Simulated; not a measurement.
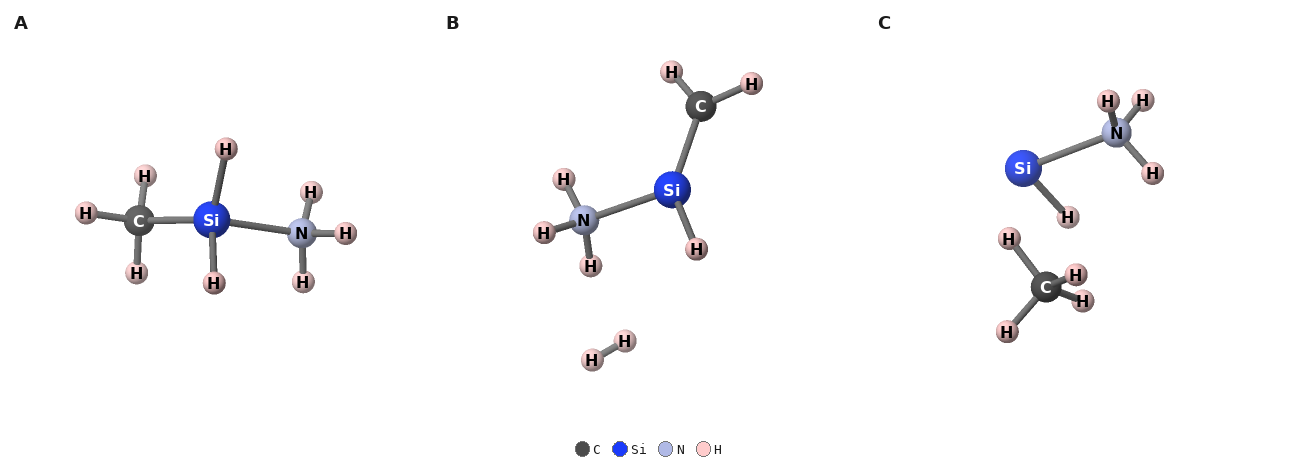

3 stationary structures of one formula. The species has charge +1 and is a spin singlet. Geometries: PBE0-D4/def2-TZVP. Electronic energies: RHF-CCSD(T) (frozen core)/def2-TZVPP, without zero-point energy. No frequency run is at hand to confirm each as a minimum. Each is one conformer, not always the lowest.

**Which is lowest in energy, and by how much?**

A is lowest; C lies 2.155 eV above it, B lies 2.968 eV above it.

Time and hardware: 3 timed runs behind this (CCSD(T)/def2-TZVPP; inputs of 11 atoms) needed 51 to 58 s of wall time each, on 2 threads of Arm Neoverse V2. The hosts were shared with other jobs. The program was a development build.
